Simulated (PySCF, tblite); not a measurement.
**C5H11ClGe: geometry, infrared bands and NMR shifts**

What infrared bands and NMR shifts should C5H11ClGe (`[CH3][GeH2][CH2]/C(C)=C\Cl`) show?

Computed with tblite 0.8.0 and PySCF 2.14.0, with density-fitted response routines of our own, on a single molecule in the gas phase. Atoms are numbered from 0 throughout.

### Step 1. The molecule as given

18 atoms, charge 0, multiplicity 1; geometry from: force field or distance geometry start.

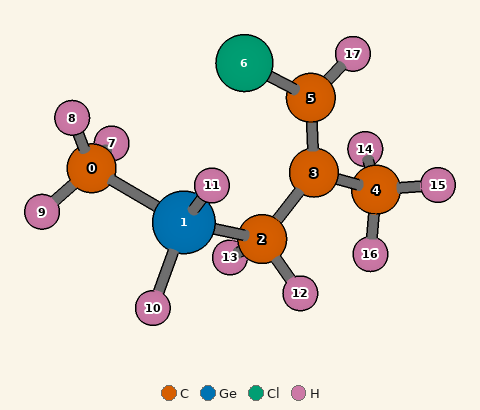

As it starts; carbon orange, germanium blue, chlorine teal, hydrogen pink, atoms numbered.

### Step 2. Geometry optimisation with GFN2-xTB

Job settings and geometry (Å):

```
{"job": {"kind": "relax", "xc": "GFN2-xTB", "basis": "xTB"}, "charge": 0, "multiplicity": 1}
C      2.542100     0.000900     0.676500
Ge     1.280500     1.227100    -0.157200
C     -0.126400     0.236900    -0.915600
C     -1.192400    -0.288400    -0.064500
C     -2.298800    -1.073000    -0.730600
C     -1.272400    -0.167000     1.251000
Cl    -0.120000     0.679500     2.245300
H      2.029200    -0.951800     0.787100
H      2.817600     0.383400     1.689800
H      3.445700    -0.059300     0.051200
H      2.055500     1.866800    -1.358600
H      0.905400     2.436800     0.723900
H     -0.579400     0.776900    -1.794000
H      0.320900    -0.686000    -1.393000
H     -2.336000    -2.060500    -0.278400
H     -3.266800    -0.539500    -0.671600
H     -2.088400    -1.143400    -1.832800
H     -2.125300    -0.633100     1.759800
```

Started as:

```console
$ OMP_NUM_THREADS=1 python probes_run.py task.json out
```

The driver reads the jobs from task.json and runs them one after another.

The log of the run:

```text
step      E/eV     max force
  0    -618.80110    2.653
  1    -619.02909    1.049
  2    -619.08781    0.482
  3    -619.12022    0.484
  4    -619.14509    0.464
  5    -619.16326    0.326
  6    -619.17486    0.274
  7    -619.18283    0.225
  8    -619.19037    0.258
  9    -619.19674    0.206
 10    -619.20112    0.148
 11    -619.20428    0.156
 12    -619.20741    0.162
 13    -619.21054    0.176
 14    -619.21307    0.122
 15    -619.21501    0.106
 16    -619.21709    0.127
 17    -619.21977    0.142
 18    -619.22241    0.150
 19    -619.22439    0.094
 20    -619.22610    0.100
 21    -619.22830    0.129
 22    -619.23131    0.207
 23    -619.23447    0.204
 24    -619.23662    0.116
 25    -619.23788    0.078
 26    -619.23901    0.086
 27    -619.24036    0.140
 28    -619.24172    0.138
 29    -619.24277    0.081
 30    -619.24351    0.062
 31    -619.24411    0.071
 32    -619.24467    0.075
 33    -619.24519    0.056
 34    -619.24568    0.051
 35    -619.24613    0.056
 36    -619.24653    0.064
 37    -619.24688    0.044
 38    -619.24722    0.048
 39    -619.24755    0.049
 40    -619.24790    0.057
 41    -619.24824    0.051
 42    -619.24856    0.039
 43    -619.24885    0.036
 44    -619.24909    0.035
 45    -619.24929    0.032
 46    -619.24946    0.028
 47    -619.24965    0.036
 48    -619.24989    0.058
 49    -619.25015    0.061
 50    -619.25037    0.038
 51    -619.25053    0.037
 52    -619.25066    0.028
 53    -619.25081    0.042
 54    -619.25096    0.039
 55    -619.25113    0.037
 56    -619.25130    0.032
 57    -619.25151    0.039
 58    -619.25176    0.045
 59    -619.25207    0.056
 60    -619.25250    0.079
 61    -619.25315    0.084
 62    -619.25411    0.115
 63    -619.25536    0.127
 64    -619.25663    0.077
 65    -619.25757    0.078
 66    -619.25795    0.086
 67    -619.25847    0.129
 68    -619.25907    0.069
 69    -619.25955    0.041
 70    -619.26018    0.060
 71    -619.26072    0.067
 72    -619.26165    0.085
 73    -619.26305    0.082
 74    -619.26483    0.088
 75    -619.26655    0.102
 76    -619.26823    0.099
 77    -619.26944    0.182
 78    -619.27127    0.100
 79    -619.27300    0.080
 80    -619.27669    0.226
 81    -619.27880    0.146
 82    -619.28114    0.089
 83    -619.28272    0.299
 84    -619.28549    0.106
 85    -619.28674    0.099
 86    -619.28858    0.265
 87    -619.29085    0.119
 88    -619.29245    0.070
 89    -619.29417    0.064
 90    -619.29513    0.079
 91    -619.29661    0.096
 92    -619.29815    0.074
 93    -619.29912    0.088
 94    -619.29977    0.067
 95    -619.30037    0.070
 96    -619.30091    0.051
 97    -619.30116    0.074
 98    -619.30139    0.045
 99    -619.30161    0.038
100    -619.30195    0.041
101    -619.30226    0.049
102    -619.30275    0.062
103    -619.30330    0.062
104    -619.30387    0.048
105    -619.30432    0.044
106    -619.30464    0.044
107    -619.30489    0.041
108    -619.30480    0.072
109    -619.30517    0.025
110    -619.30527    0.026
111    -619.30550    0.033
112    -619.30562    0.033
113    -619.30593    0.049
114    -619.30618    0.047
115    -619.30638    0.039
116    -619.30652    0.028
117    -619.30671    0.032
118    -619.30699    0.034
119    -619.30726    0.028
120    -619.30747    0.035
121    -619.30767    0.036
122    -619.30791    0.058
123    -619.30832    0.057
124    -619.30904    0.089
125    -619.31005    0.081
126    -619.31215    0.095
127    -619.31485    0.112
128    -619.31487    0.293
129    -619.31688    0.143
130    -619.31779    0.134
131    -619.31928    0.099
132    -619.32057    0.086
133    -619.32218    0.092
134    -619.32500    0.129
135    -619.32749    0.184
136    -619.32967    0.173
137    -619.33397    0.180
138    -619.33767    0.182
139    -619.34184    0.202
140    -619.34637    0.194
141    -619.35046    0.161
142    -619.35374    0.155
143    -619.35675    0.217
144    -619.36038    0.145
145    -619.36436    0.147
146    -619.36726    0.131
147    -619.37023    0.140
148    -619.37115    0.196
149    -619.37319    0.161
150    -619.37427    0.055
151    -619.37531    0.056
152    -619.37611    0.084
153    -619.37675    0.057
154    -619.37749    0.042
155    -619.37790    0.055
156    -619.37821    0.032
157    -619.37847    0.037
158    -619.37872    0.033
159    -619.37890    0.029
160    -619.37902    0.030
161    -619.37908    0.014
162    -619.37911    0.012
163    -619.37913    0.009
```

Relaxation path: (not every step is listed)

| step | energy from step 0 (eV) | largest force (eV/Å) |
| --- | --- | --- |
| 0 | 0.0000 | 2.6526 |
| 1 | -0.2280 | 1.0487 |
| 2 | -0.2867 | 0.4825 |
| 3 | -0.3191 | 0.4840 |
| 4 | -0.3440 | 0.4639 |
| 5 | -0.3622 | 0.3263 |
| 6 | -0.3738 | 0.2736 |
| 7 | -0.3817 | 0.2252 |
| 8 | -0.3893 | 0.2584 |
| 23 | -0.4334 | 0.2039 |
| 38 | -0.4461 | 0.0478 |
| 53 | -0.4497 | 0.0422 |
| 68 | -0.4580 | 0.0691 |
| 83 | -0.4816 | 0.2986 |
| 98 | -0.5003 | 0.0455 |
| 113 | -0.5048 | 0.0487 |
| 128 | -0.5138 | 0.2927 |
| 143 | -0.5557 | 0.2172 |
| 158 | -0.5776 | 0.0334 |
| 159 | -0.5778 | 0.0289 |
| 160 | -0.5779 | 0.0297 |
| 161 | -0.5780 | 0.0139 |
| 162 | -0.5780 | 0.0117 |
| 163 | -0.5780 | 0.0095 |

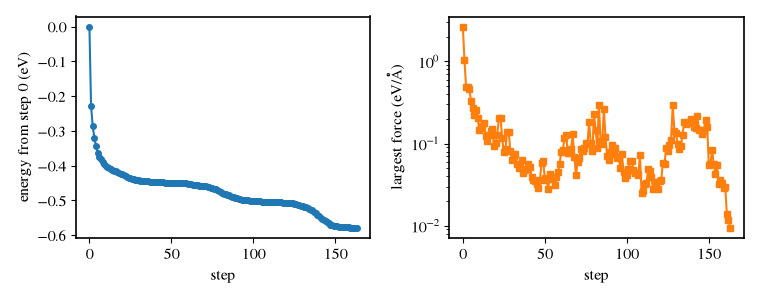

Energy and largest force along the relaxation.

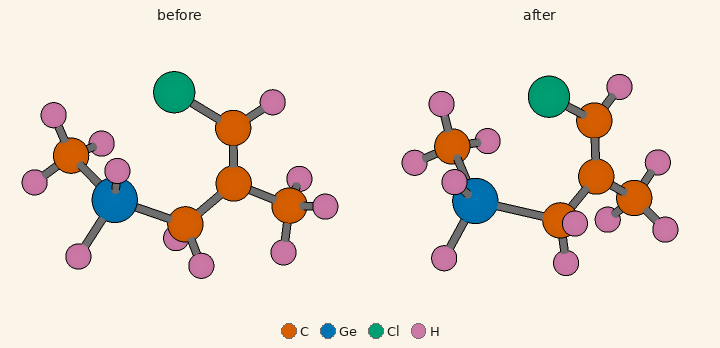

The geometry before (left) and after (right).

Distances of close pairs at the start and the end, largest changes first:

| bond | before (Å) | after (Å) | change (Å) |
| --- | --- | --- | --- |
| Ge1–C2 | 1.880 | 2.007 | +0.127 |
| Ge1–H10 | 1.566 | 1.517 | -0.049 |
| C2–H13 | 1.131 | 1.089 | -0.042 |
| Ge1–H11 | 1.543 | 1.505 | -0.038 |
| C4–H16 | 1.124 | 1.090 | -0.035 |
| C2–H12 | 1.126 | 1.092 | -0.034 |
| C0–H8 | 1.118 | 1.085 | -0.032 |
| C0–Ge1 | 1.947 | 1.975 | +0.028 |

The end geometry stands in the next job.

### Step 3. Infrared spectrum with GFN2-xTB

Job settings and geometry (Å):

```
{"job": {"kind": "ir", "xc": "GFN2-xTB", "basis": "xTB"}, "charge": 0, "multiplicity": 1}
C      2.190595    -0.263385     0.698984
Ge     1.370591     1.213779    -0.324357
C     -0.524991     0.835710    -0.864464
C     -1.180184    -0.209000    -0.030668
C     -1.778707    -1.382555    -0.741553
C     -1.220573    -0.116824     1.292041
Cl    -0.487926     1.217240     2.089036
H      1.556499    -1.145630     0.664753
H      2.331188     0.009286     1.740209
H      3.158464    -0.525704     0.283688
H      2.134318     1.371154    -1.625700
H      1.529659     2.549703     0.349365
H     -1.081422     1.771683    -0.782249
H     -0.540661     0.539287    -1.912141
H     -2.212217    -2.090242    -0.040058
H     -2.553741    -1.046896    -1.429547
H     -1.011896    -1.889306    -1.326643
H     -1.687755    -0.831984     1.947647
```

The log of the run:

```text
mode    cm-1     km/mol
  1     -62.8      0.07
  2      66.8      1.03
  3      97.1      0.21
  4     115.6      3.54
  5     151.5      1.04
  6     165.4      3.22
  7     221.7      0.46
  8     244.6      2.41
  9     320.5      1.58
 10     440.6      5.20
 11     452.5     18.47
 12     460.3     46.22
 13     573.7      5.54
 14     579.4     36.98
 15     615.7      9.92
 16     685.2    164.50
 17     750.4     43.00
 18     772.4     18.08
 19     801.3      7.67
 20     808.7    134.39
 21     822.9    110.06
 22     892.3    180.67
 23     916.4     13.65
 24    1009.5     13.42
 25    1023.8     13.56
 26    1109.7     14.57
 27    1162.2     12.38
 28    1196.4     21.08
 29    1281.7     23.70
 30    1335.2      6.81
 31    1397.5      4.68
 32    1448.7      6.96
 33    1466.7      0.66
 34    1468.9      2.37
 35    1475.3      4.11
 36    1480.2      4.67
 37    1688.6     10.70
 38    1895.0    430.90
 39    1977.0    466.64
 40    2946.6     21.23
 41    2994.3     17.55
 42    3001.9     20.23
 43    3015.7     22.12
 44    3015.9     23.64
 45    3033.0     29.19
 46    3034.1     22.16
 47    3046.5     25.91
 48    3094.7      8.77
```

Which atoms move in the most intense modes:

| cm⁻¹ | km/mol | atoms |
| --- | --- | --- |
| 460 | 46.2 | H10 35 %, H11 27 %, C3 11 % |
| 685 | 164.5 | H10 55 %, H11 15 % |
| 750 | 43.0 | H17 43 %, C2 14 %, C5 12 %, H13 11 % |
| 809 | 134.4 | H7 40 %, H8 17 %, C0 16 %, H9 12 % |
| 823 | 110.1 | H9 32 %, H8 29 %, C0 16 %, H10 12 % |
| 892 | 180.7 | H11 50 %, H10 40 % |
| 1895 | 430.9 | H10 88 %, H11 11 % |
| 1977 | 466.6 | H11 87 %, H10 11 % |

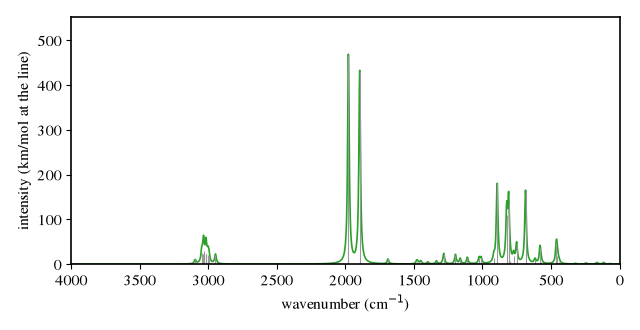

The infrared spectrum from these modes, unscaled. Lines are broadened to a width of 14 cm⁻¹ (Lorentzian).

### Step 4. NMR shieldings: PBE0/pcSseg-1

Settings changed since step 3:

```diff
@@ -1,2 +1,2 @@
-{"job": {"kind": "ir", "xc": "GFN2-xTB", "basis": "xTB"}, "charge": 0, "multiplicity": 1}
+{"job": {"kind": "nmr", "xc": "PBE0", "basis": "pcSseg-1"}, "charge": 0, "multiplicity": 1}
 C      2.190595    -0.263385     0.698984
```

With the program's defaults for keys left out, this is: GIAO PBE0/pcSseg-1 NMR shielding, non-relativistic, gas phase.

The log of the run:

```text
coarse grid: 66824 points
cycle   1  E = -2733.3322012667  dE = -3.945e-02  |g| = 9.261e-01  |ddm| = 3.892e+00
cycle   2  E = -2733.3019929935  dE =  3.021e-02  |g| = 9.530e-01  |ddm| = 1.017e+00
cycle   3  E = -2733.4105341360  dE = -1.085e-01  |g| = 1.266e-01  |ddm| = 6.554e-01
cycle   4  E = -2733.4130419688  dE = -2.508e-03  |g| = 7.217e-02  |ddm| = 1.775e-01
cycle   5  E = -2733.4142821708  dE = -1.240e-03  |g| = 9.549e-03  |ddm| = 6.761e-02
cycle   6  E = -2733.4143044988  dE = -2.233e-05  |g| = 2.640e-03  |ddm| = 1.394e-02
cycle   7  E = -2733.4143059997  dE = -1.501e-06  |g| = 8.136e-04  |ddm| = 3.480e-03
final grid: 139920 points
cycle   8  E = -2733.4143336401  dE =  2.117e-08  |g| = 1.013e-03  |ddm| = 3.291e-03
cycle   9  E = -2733.4143334168  dE =  2.232e-07  |g| = 1.387e-03  |ddm| = 2.683e-03
cycle  10  E = -2733.4143338963  dE = -4.795e-07  |g| = 5.770e-05  |ddm| = 1.621e-03
cycle  11  E = -2733.4143338972  dE = -8.140e-10  |g| = 1.684e-05  |ddm| = 8.742e-05
converged SCF energy = -2733.4143338972

GIAO shielding tensors (ppm)
atom      isotropic    diamagn.    paramagn.     s11        s22        s33       span
  0 C      195.359     250.079     -54.720    187.435    196.769    201.873     14.437
  1 Ge    1488.154    2753.766   -1265.612   1383.635   1479.521   1601.306    217.671
  2 C      164.101     248.796     -84.695    145.489    163.055    183.759     38.269
  3 C       38.988     261.072    -222.084    -74.173     35.037    156.100    230.273
  4 C      160.892     245.006     -84.114    146.279    149.031    187.366     41.087
  5 C       64.277     254.042    -189.765    -30.205    104.494    118.543    148.748
  6 Cl     740.663    1149.365    -408.703    575.330    768.500    878.158    302.827
  7 H       31.532      32.149      -0.617     25.390     31.721     37.485     12.095
  8 H       31.372      29.798       1.574     25.706     29.324     39.087     13.381
  9 H       31.610      28.816       2.794     25.447     27.907     41.476     16.029
 10 H       27.744      29.239      -1.495     20.682     22.347     40.203     19.521
 11 H       27.165      29.721      -2.557     20.234     22.966     38.294     18.060
 12 H       29.483      30.127      -0.644     25.528     26.484     36.436     10.908
 13 H       30.180      32.053      -1.872     24.438     29.475     36.629     12.191
 14 H       29.830      29.128       0.702     25.379     28.351     35.760     10.381
 15 H       29.670      27.700       1.970     25.411     27.439     36.160     10.749
 16 H       29.872      29.758       0.114     25.641     28.864     35.111      9.470
 17 H       25.795      32.068      -6.273     20.914     27.453     29.017      8.102
```

Run time: 72 s. Hardware: 1 thread of Arm Neoverse N1, shared host; peak memory 0.94 GiB.

Shifts follow as δ = σ(reference) − σ, with reference shieldings (ppm) from runs at the same level and on the same kind of geometry: ¹H TMS 31.72, ¹³C TMS 186.9, ⁷³Ge GeMe4 1331, ³⁵Cl HCl 950. The references are single molecules in the gas phase. Atoms listed in one row are averaged.

| atoms | environment | σ (ppm) | δ (ppm) |
| --- | --- | --- | --- |
| C3 | fully substituted alkene carbon | 39.0 | 147.9 |
| C5 | alkene CH | 64.3 | 122.6 |
| C4 | allylic methyl carbon | 160.9 | 26.0 |
| C2 | allylic sp3 CH2 bonded to Ge | 164.1 | 22.8 |
| C0 | methyl carbon bonded to Ge | 195.4 | -8.4 |
| H17 | hydrogen on an alkene CH | 25.79 | 5.92 |
| H10, H11 | hydrogen on a germanium bonded to 2 C | 27.45 | 4.26 |
| H14, H15, H16 | hydrogen on an allylic methyl carbon | 29.79 | 1.93 |
| H12, H13 | hydrogen on an allylic sp3 CH2 bonded to Ge | 29.83 | 1.89 |
| H7, H8, H9 | hydrogen on a methyl carbon bonded to Ge | 31.50 | 0.21 |
| Ge1 | germanium bonded to 2 C, 2 H | 1488 | -157 |
| Cl6 | chlorine bonded to C | 741 | 209 |

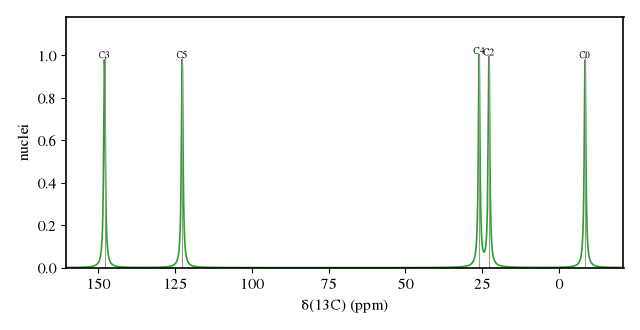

¹³C lines at the computed shifts, without couplings. Lines are broadened to a width of 0.63 ppm (Lorentzian).

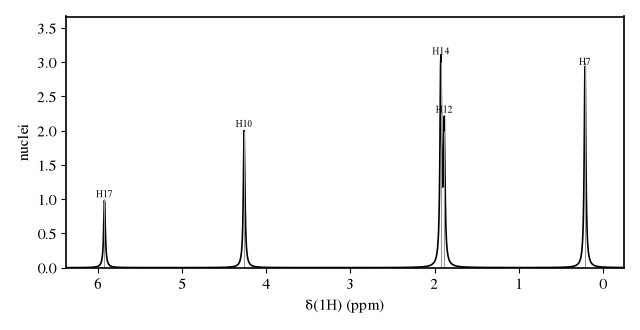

¹H lines at the computed shifts, without couplings. Lines are broadened to a width of 0.02 ppm (Lorentzian).

The run also stored atomic charges by several schemes (e):

| atoms | Mulliken | IAO | Hirshfeld | ESP fit |
| --- | --- | --- | --- | --- |
| C0 | -0.53 | -0.67 | -0.21 | -0.49 |
| Ge1 | 0.33 | 0.63 | 0.32 | 0.57 |
| C2 | -0.37 | -0.51 | -0.15 | -0.54 |
| C3 | -0.36 | 0.03 | 0.01 | 0.50 |
| C4 | -0.14 | -0.42 | -0.11 | -0.63 |
| C5 | -0.04 | -0.23 | -0.06 | -0.49 |
| Cl6 | -0.09 | -0.01 | 0.02 | -0.03 |

Hirshfeld charges:

C0 -0.21; Ge1 0.32; C2 -0.15; C3 0.01; C4 -0.11; C5 -0.06; Cl6 0.02; H7 0.03; H8 0.03; H9 0.04; H10 -0.10; H11 -0.08; H12 0.04; H13 0.04; H14 0.05; H15 0.05; H16 0.05; H17 0.05

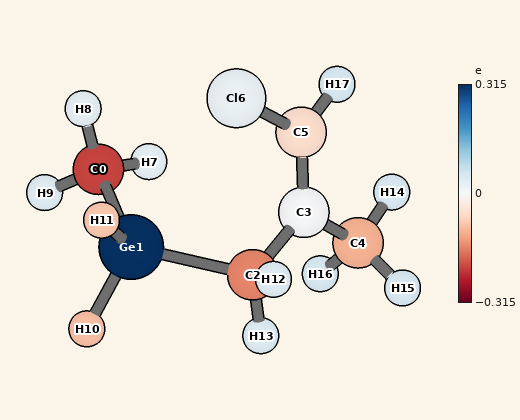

Hirshfeld charges, as colours on the atoms.

Mayer bond orders: C0–Ge1 1.00, Ge1–C2 0.90, C2–C3 1.03, C3–C4 1.07, C3–C5 1.81, C5–Cl6 1.01.

### Step 5. Results

| quantity | value |
| --- | --- |
| strongest single infrared mode (GFN2-xTB) | 1977 cm⁻¹, 467 km/mol |
| zero-point energy (GFN2-xTB) | 86.6 kcal/mol |
| ¹³C shifts against TMS (PBE0/pcSseg-1) | 147.9, 122.6, 26.0, 22.8, -8.4 ppm |
| ¹H shifts against TMS (PBE0/pcSseg-1, means over atoms taken as alike) | 5.92, 4.26, 1.93, 1.89, 0.21 ppm |
| ⁷³Ge shifts against GeMe4 (PBE0/pcSseg-1) | -157 ppm |
| ³⁵Cl shifts against HCl (PBE0/pcSseg-1) | 209 ppm |

**Reading.** Over 163 steps the energy fell by 0.578 eV; of the close pairs, Ge1–C2 changed most, 1.880 to 2.007 Å. The lowest mode is imaginary (63i cm⁻¹), so the xTB geometry is not a minimum. The strongest single mode, at 1977 cm⁻¹, moves mainly H11. GFN2-xTB is a fitted tight-binding method: band positions and strengths are rough. Its intensities can rank the bands wrongly. H17 (hydrogen on an alkene CH) lies farthest downfield among hydrogen, at 5.92 ppm; olefinic region. At PBE0/pcSseg-1: Shielding is most anisotropic at Cl6 (span 303 ppm, paramagnetic term -409 ppm). Spin-orbit coupling is left out, which matters for shieldings and couplings at and beside the heavy atoms.
